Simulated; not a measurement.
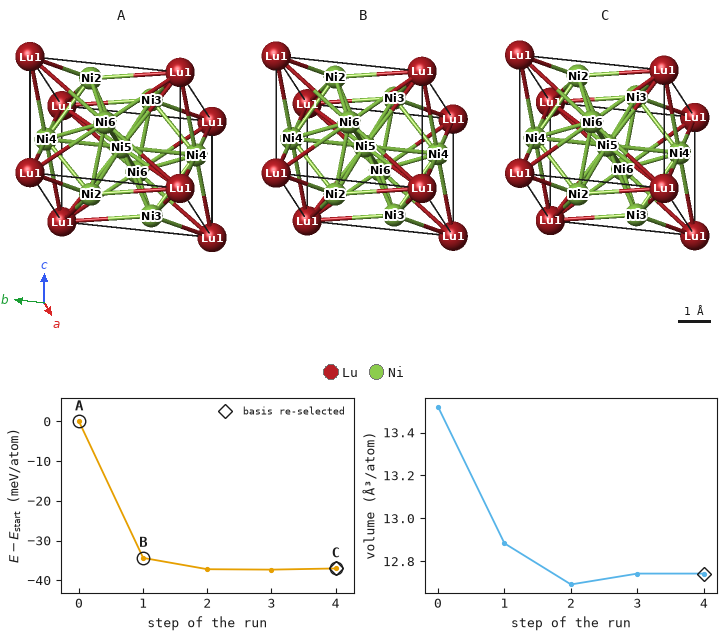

Frames of a relaxation of a crystal of LuNi$_{5}$ (a generated structure, set up in P6/mmm) (coarse preliminary run), marked on the history of the run. Style: ball-and-stick. Shown: the cell of the calculation, from a free direction.

Method: DFT PBEsol, scalar-relativistic, plane waves, PAW.

Input
```yaml
crystal:
  lattice:
    - [4.9466113, 0.0, 0.0]
    - [-2.47330565, 4.28389105, 0.0]
    - [0.0, 0.0, 3.82824701]
  atoms:
    - { symbol: Lu, position: [0.0, 0.0, 0.0] }
    - { symbol: Ni, position: [0.3333333333, 0.6666666667, 0.0], spin: 0.29 }
    - { symbol: Ni, position: [0.6666666667, 0.3333333333, 0.0], spin: 0.29 }
    - { symbol: Ni, position: [0.5, 0.0, 0.5], spin: 0.41 }
    - { symbol: Ni, position: [0.5, 0.5, 0.5], spin: 0.41 }
    - { symbol: Ni, position: [0.0, 0.5, 0.5], spin: 0.41 }
basis:
  ecutwfc: 420
kpoints:
  mp_grid: { grid: [6, 6, 6] }
hamiltonian:
  xc: pbesol
scf:
  occupations: { method: gaussian, width: 0.1 }
output:
  forces: true
  stress: true
  eigenvalues: true
  populations: true
magnetization:
  spin_polarized: true
relax:
  adjacent_minimum: "off"
  f_tol: 0.05
  max_steps: 80
  cell: { stress_tol: 0.5 }
```

Run as
```bash
dft run input.yaml --threads 8 --pin off --max-ram 14336MiB --backend cpu --events-out ev --progress --plain --runs-dir out
```

### What happens along the run?

After 3 accepted moves (4 points after the start) the energy has fallen by 37.0 meV per atom. All forces vanish by symmetry, so only the cell relaxes. Pressure: −8.44 GPa at the start and 0.00 GPa at the end. At 1 point the geometry stayed and the basis and grid were re-selected for the new cell (energy shift of 0.3 meV per atom at most each time). The atoms keep their places relative to the cell (all moves are under 0.005 Å). Cell: a = b 4.947 → 4.758 Å (−3.8 %), c 3.828 → 3.899 Å (+1.9 %). Volume −5.8 %. Some distances before and after: Lu1–Ni2 2.856 → 2.747 Å, Ni4–Ni5 2.473 → 2.379 Å, Lu1–Ni4 3.127 → 3.076 Å. The space group stays P6/mmm (No. 191). From step 0 to 1: volume −4.7 %, energy −34.4 meV per atom. From step 1 to 4: volume −1.1 %, energy −2.7 meV per atom.

```
step  E − E(0), meV/atom  pressure, GPa  volume, Å³/atom                      note
   0                0.00          -8.44           13.521                          
   1              -34.36          -1.69           12.884                          
   2              -37.21           0.67           12.692                          
   3              -37.31          -0.01           12.743                          
   4              -37.02           0.00           12.743  same geometry, new basis
```

Timing: the PBEsol cell relaxation behind this (6 atoms in its input) took 36 s (wall time) on 8 threads of Arm Neoverse V1, with a peak memory of 0.8 GiB. The host was shared with other jobs. The program was a development build.
